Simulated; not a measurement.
# H2ISn (charge +1): molecular dynamics

The plan is to follow the molecule's vibrations and see whether its bonds hold. The start is relaxed first. Runs: 189 steps of 0.5 fs at constant energy, with velocities drawn for 200 K; 241 steps of 1 fs at constant energy, with velocities drawn for 300 K. SMILES of the start: [SnH2+][I].

Program: an electronic-structure code. Level of theory: RKS PBE0-D4/def2-SVP. These are calculated values, not measurements.

**1. Starting point**

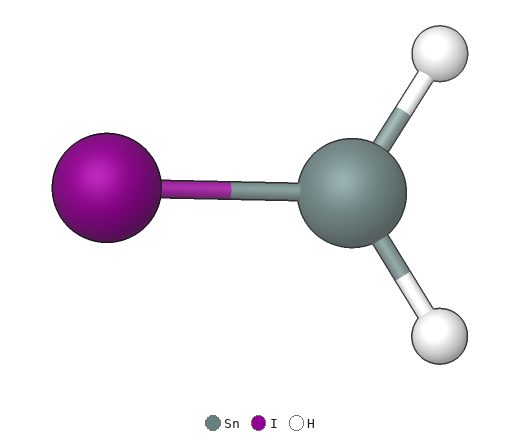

The starting structure, seen from a chosen angle (tin teal, iodine purple, hydrogen white).

Coordinates:

```xyz
4

Sn   -0.1494   -0.0573   -0.0961
I     1.9615    0.7488    1.2623
H    -1.0754    1.0321   -1.1365
H    -0.7367   -1.7236   -0.0298
```

**2. Relaxing the start**

input.yaml

```yaml
crystal:
  periodic: [false, false, false]
  atoms:
    - { symbol: Sn, position_ang: [-0.14941, -0.05734, -0.09606] }
    - { symbol: I, position_ang: [1.96148, 0.74881, 1.26234] }
    - { symbol: H, position_ang: [-1.07535, 1.03214, -1.13646] }
    - { symbol: H, position_ang: [-0.73672, -1.72361, -0.02982] }
total_charge: 1
basis:
  gaussian: { orbitals: def2-SVP }
hamiltonian:
  xc: pbe0
  dispersion: d4
relax:
  f_tol: 0.02
  max_steps: 40
scf:
  lower_state_search: "off"
```

On the command line:

```sh
$ dft run input.yaml --threads 1 --pin off --max-ram 2048MiB --backend cpu --events-out ev --progress --plain --runs-dir out
```

Log, cut to the lines that bear on the results:

```text
Warning: RAYON_NUM_THREADS=1 ignored (pool sized by the plan → 1); use --threads N
[...]
Functional definition: PBE0
[...]
857 factors; integrals over basis functions are off by at most 3.6e-4 eV
[...]
mean field -13957.50042476 eV, -512.9286798764 hartree, gradient 3.0e-6 eV, S^2 0.000000; 0 other end points of the search recorded, 0 dependent functions left out
[...]
reference -13957.50044929 eV, -512.9286807778 hartree; 24, 24 occupied and 38, 38 virtual orbitals, 857 factors
relax step   1: F+E_penalty+E_count = -13957.56234044 eV  Δ(F+E_penalty+E_count) = +0.000e0 eV  max|allowed force component| = 7.399e-1 eV/Å  Δτ_max = 0.0000 Å  (14 SCF iters, accepted)
[...]
relax step   4: F+E_penalty+E_count = -13957.67978586 eV  Δ(F+E_penalty+E_count) = -2.126e-2 eV  max|allowed force component| = 3.616e-2 eV/Å  Δτ_max = 0.0544 Å  (21 SCF iters, accepted)
[...]
relax step   5: F+E_penalty+E_count = -13957.67996422 eV  Δ(F+E_penalty+E_count) = -1.784e-4 eV  max|allowed force component| = 2.397e-3 eV/Å  Δτ_max = 0.0063 Å  (14 SCF iters, accepted)
Total energy: -13957.67998835 eV, -512.9352787164 hartree
Atom 0 at    -0.204665    -0.078076    -0.131731 Å, force    -0.002397    -0.000707    -0.001607 eV/Å
Atom 1 at     1.862677     0.710736     1.198864 Å, force     0.001208     0.000535     0.000755 eV/Å
Atom 2 at    -0.999844     1.071727    -1.091182 Å, force     0.000561     0.001319     0.000021 eV/Å
Atom 3 at    -0.658168    -1.704387     0.024050 Å, force     0.000628    -0.001147     0.000831 eV/Å
Dipole moment:    -0.713292    -0.272154    -0.459096 e Å
Checks for a lower state left out: stability, starts, cluster_reference, orbital_swaps, neighbouring_geometries, increment
```

It took 30 s on 1 thread of AMD EPYC (Zen 3), shared host; peak memory 0.13 GiB.

The steps of the relaxation:

| step | energy from step 1 (eV) | largest force component (eV/Å) |
| --- | --- | --- |
| 1 | 0.0000 | 0.7399 |
| 2 | -0.0829 | 0.4689 |
| 3 | -0.0962 | 0.4800 |
| 4 | -0.1174 | 0.0362 |
| 5 | -0.1176 | 0.0024 |

Step 1 is the start.

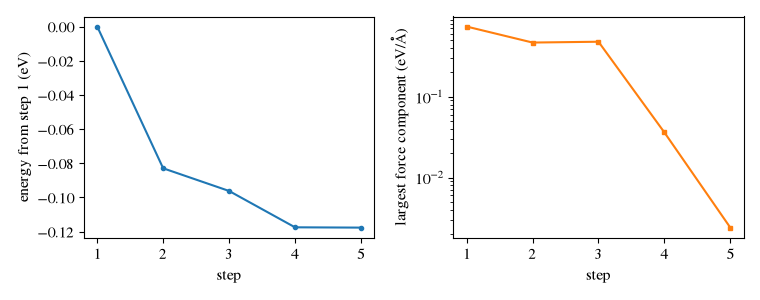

Energy and largest force along the relaxation.

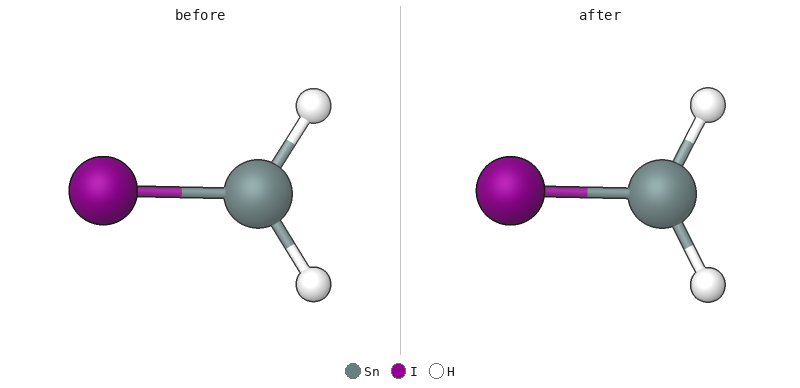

Before and after, at one scale.

After: Bond lengths: Sn1–I2 2.582 Å, Sn1–H3 1.696 Å, Sn1–H4 1.696 Å. Angles: I2–Sn1–H3 117.4°, I2–Sn1–H4 117.4°, H3–Sn1–H4 125.2°.

**3. Run 1**

189 steps of 0.5 fs at constant energy, with velocities drawn for 200 K, from the relaxed start.

input.yaml

```yaml
crystal:
  periodic: [false, false, false]
  atoms:
    - { symbol: Sn, position_ang: [-0.204665, -0.078076, -0.131731] }
    - { symbol: I, position_ang: [1.862677, 0.710736, 1.198864] }
    - { symbol: H, position_ang: [-0.999844, 1.071727, -1.091182] }
    - { symbol: H, position_ang: [-0.658168, -1.704387, 0.02405] }
total_charge: 1
basis:
  gaussian: { orbitals: def2-SVP }
hamiltonian:
  xc: pbe0
  dispersion: d4
md:
  timestep: 0.5
  n_steps: 189
  ensemble: nve
  temperature: 200.0
  initial_velocities: maxwell_boltzmann
  seed: 306048
scf:
  lower_state_search: "off"
```

On the command line:

```sh
$ dft run input.yaml --threads 1 --pin off --max-ram 2048MiB --backend cpu --events-out ev --progress --plain --runs-dir out
```

Log, cut to the lines that bear on the results:

```text
Warning: RAYON_NUM_THREADS=1 ignored (pool sized by the plan → 1); use --threads N
[...]
Functional definition: PBE0
[...]
857 factors; integrals over basis functions are off by at most 3.3e-4 eV
[...]
mean field -13957.61659205 eV, -512.9329489456 hartree, gradient 4.4e-6 eV, S^2 0.000000; 0 other end points of the search recorded, 0 dependent functions left out
[...]
reference -13957.61661618 eV, -512.9329498323 hartree; 24, 24 occupied and 38, 38 virtual orbitals, 857 factors
md step     0: t =     0.00 fs  T =   200.0 K  F+E_penalty+E_count = -13957.67996370 eV  E_kin = 0.051704 eV  conserved = -13957.62825970 eV  (13 SCF iters)
[...]
md step    22: t =    11.00 fs  T =    92.9 K  F+E_penalty+E_count = -13957.65209320 eV  E_kin = 0.024007 eV  conserved = -13957.62808632 eV  (21 SCF iters)
[...]
md step    44: t =    22.00 fs  T =    19.5 K  F+E_penalty+E_count = -13957.63299991 eV  E_kin = 0.005038 eV  conserved = -13957.62796187 eV  (13 SCF iters)
[...]
md step    66: t =    33.00 fs  T =   171.9 K  F+E_penalty+E_count = -13957.67270089 eV  E_kin = 0.044447 eV  conserved = -13957.62825424 eV  (21 SCF iters)
[...]
md step    88: t =    44.00 fs  T =   126.1 K  F+E_penalty+E_count = -13957.66074207 eV  E_kin = 0.032599 eV  conserved = -13957.62814291 eV  (21 SCF iters)
md step    89: t =    44.50 fs  T =    98.8 K  F+E_penalty+E_count = -13957.65361433 eV  E_kin = 0.025542 eV  conserved = -13957.62807247 eV  (21 SCF iters)
md step    90: t =    45.00 fs  T =    73.0 K  F+E_penalty+E_count = -13957.64687742 eV  E_kin = 0.018876 eV  conserved = -13957.62800177 eV  (13 SCF iters)
```

**4. The log goes on: dynamics from the start**

Output, continued, cut to the lines that bear on the results:

```text
md step    91: t =    45.50 fs  T =    53.0 K  F+E_penalty+E_count = -13957.64165525 eV  E_kin = 0.013710 eV  conserved = -13957.62794529 eV  (14 SCF iters)
[...]
md step   115: t =    57.50 fs  T =   117.8 K  F+E_penalty+E_count = -13957.65859047 eV  E_kin = 0.030454 eV  conserved = -13957.62813631 eV  (21 SCF iters)
[...]
md step   139: t =    69.50 fs  T =    84.5 K  F+E_penalty+E_count = -13957.64987670 eV  E_kin = 0.021843 eV  conserved = -13957.62803340 eV  (13 SCF iters)
[...]
md step   163: t =    81.50 fs  T =   114.1 K  F+E_penalty+E_count = -13957.65759492 eV  E_kin = 0.029493 eV  conserved = -13957.62810240 eV  (21 SCF iters)
[...]
md step   187: t =    93.50 fs  T =   123.6 K  F+E_penalty+E_count = -13957.66013765 eV  E_kin = 0.031958 eV  conserved = -13957.62817930 eV  (21 SCF iters)
md step   188: t =    94.00 fs  T =   106.1 K  F+E_penalty+E_count = -13957.65556209 eV  E_kin = 0.027422 eV  conserved = -13957.62814013 eV  (21 SCF iters)
[...]
md step   189: t =    94.50 fs  T =    85.7 K  F+E_penalty+E_count = -13957.65025530 eV  E_kin = 0.022166 eV  conserved = -13957.62808911 eV  (21 SCF iters)
Total energy: -13957.65027952 eV, -512.9341869370 hartree
Atom 0 at    -0.213592    -0.079323    -0.138545 Å, force     0.520766    -0.793467     0.691199 eV/Å
Atom 1 at     1.871059     0.712954     1.204636 Å, force    -0.234307    -0.017124    -0.184464 eV/Å
Atom 2 at    -1.055566     0.968053    -1.094525 Å, force    -0.324795     0.523423    -0.424204 eV/Å
Atom 3 at    -0.606434    -1.733046     0.103192 Å, force     0.038337     0.287168    -0.082531 eV/Å
Dipole moment:    -0.731027    -0.263608    -0.478031 e Å
Checks for a lower state left out: stability, starts, cluster_reference, orbital_swaps, neighbouring_geometries, increment
```

Run time: 18 min. Hardware: 1 thread of AMD EPYC (Zen 3), shared host; peak memory 0.13 GiB.

**5. What the atoms did**

The trajectory, every 10 steps (energies from step 0):

| time (fs) | T (K) | potential energy change (meV/atom) | total energy change (meV/atom) |
| --- | --- | --- | --- |
| 0.0 | 200 | 0.0 | 0.00 |
| 5.0 | 51 | 9.7 | 0.08 |
| 10.0 | 150 | 3.2 | 0.01 |
| 15.0 | 102 | 6.4 | 0.03 |
| 20.0 | 27 | 11.2 | 0.07 |
| 25.0 | 148 | 3.4 | 0.01 |
| 30.0 | 34 | 10.8 | 0.08 |
| 35.0 | 136 | 4.2 | 0.03 |
| 40.0 | 106 | 6.1 | 0.05 |
| 45.0 | 73 | 8.3 | 0.06 |
| 50.0 | 164 | 2.4 | 0.00 |
| 55.0 | 29 | 11.1 | 0.07 |
| 60.0 | 134 | 4.3 | 0.01 |
| 65.0 | 107 | 6.0 | 0.03 |
| 70.0 | 68 | 8.6 | 0.06 |
| 75.0 | 162 | 2.4 | 0.02 |
| 80.0 | 64 | 8.8 | 0.08 |
| 85.0 | 133 | 4.3 | 0.03 |
| 90.0 | 87 | 7.4 | 0.05 |
| 94.5 | 86 | 7.4 | 0.04 |

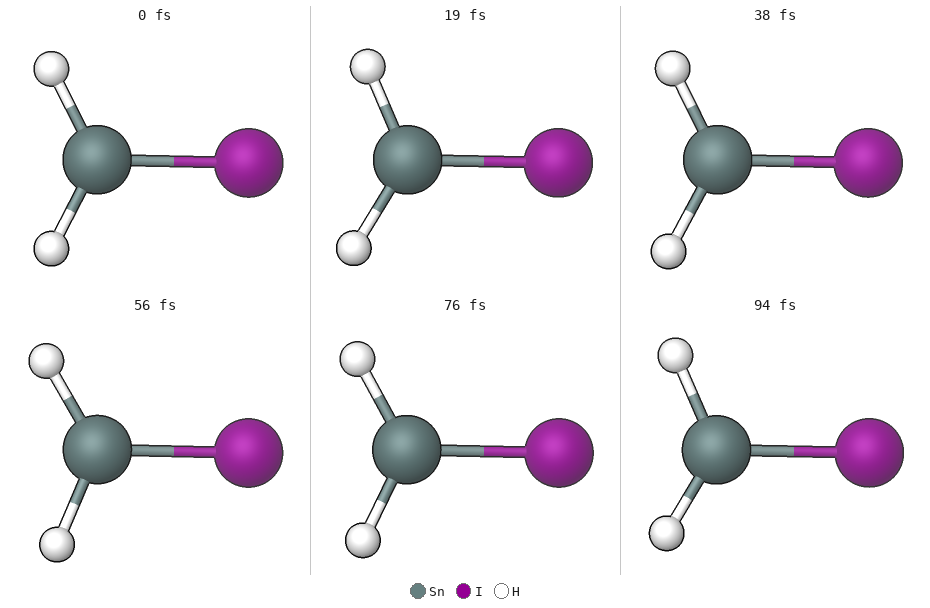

The system at six times, viewed from a chosen angle. Sticks join atoms within a bonding distance in each frame.

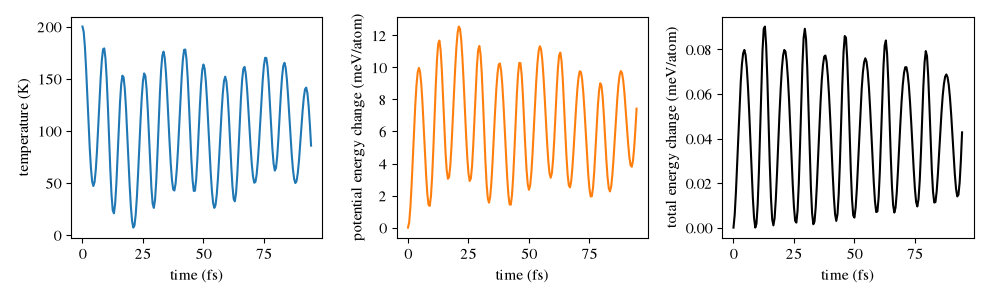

Traces against time; each panel has its own scale.

**6. Snapshots as a file**

Extended XYZ, with forces in eV/Å:

```xyz
4
time_fs=12.0 T=39 dE=0.0420
Sn   -0.200   -0.075   -0.130    0.374   -0.900    0.665
I     1.858    0.708    1.197    0.130    0.109    0.035
H    -1.042    0.979   -1.046   -0.500    0.738   -0.629
H    -0.603   -1.706    0.119   -0.004    0.053   -0.071
4
time_fs=23.5 T=85 dE=0.0300
Sn   -0.197   -0.074   -0.128   -0.608    0.152   -0.382
I     1.855    0.707    1.195    0.232    0.174    0.097
H    -1.112    1.032   -1.121    0.409   -0.391    0.374
H    -0.587   -1.711    0.125   -0.034    0.065   -0.089
4
time_fs=35.5 T=112 dE=0.0228
Sn   -0.196   -0.074   -0.126   -0.510    0.430   -0.565
I     1.855    0.707    1.194    0.234    0.131    0.147
H    -1.042    1.068   -1.141    0.342   -0.417    0.410
H    -0.618   -1.699    0.041   -0.066   -0.143    0.008
4
time_fs=47.0 T=53 dE=0.0382
Sn   -0.199   -0.076   -0.127    0.321   -0.730    0.363
I     1.857    0.709    1.194    0.167    0.022    0.153
H    -0.903    1.056   -1.069   -0.501    0.731   -0.588
H    -0.676   -1.698   -0.042    0.013   -0.024    0.072
4
time_fs=59.0 T=152 dE=0.0124
Sn   -0.202   -0.079   -0.129   -0.114   -0.148   -0.127
I     1.860    0.711    1.197    0.085   -0.056    0.101
H    -0.896    1.147   -1.074   -0.082   -0.050   -0.017
H    -0.731   -1.707   -0.057    0.111    0.254    0.042
4
time_fs=71.0 T=50 dE=0.0390
Sn   -0.206   -0.081   -0.133   -0.359    0.831   -0.449
I     1.865    0.712    1.200   -0.034   -0.076   -0.019
H    -0.988    1.180   -1.094    0.375   -0.696    0.462
H    -0.733   -1.685   -0.002    0.018   -0.059    0.005
4
time_fs=82.5 T=152 dE=0.0126
Sn   -0.211   -0.080   -0.137    0.362    0.094    0.366
I     1.869    0.713    1.203   -0.164   -0.060   -0.139
H    -1.032    1.041   -1.061   -0.146    0.290   -0.245
H    -0.680   -1.675    0.063   -0.052   -0.325    0.018
4
time_fs=94.5 T=86 dE=0.0297
Sn   -0.214   -0.079   -0.139    0.521   -0.793    0.691
I     1.871    0.713    1.205   -0.234   -0.017   -0.184
H    -1.056    0.968   -1.095   -0.325    0.523   -0.424
H    -0.606   -1.733    0.103    0.038    0.287   -0.083
```

Reading of run 1. The temperature starts at 200 K and averages 104 K in the second half, where it ranges from 26 to 170 K; a mean near half the start is what vibrations about a minimum give, since they share energy equally between motion and strain. The total energy strays from its start by at most 0.09 meV/atom, 1.4 % of the mean kinetic energy, so a step of 0.5 fs is short enough over this time. The bonding pattern survives the run.

(Continued in part 2 of 2.)
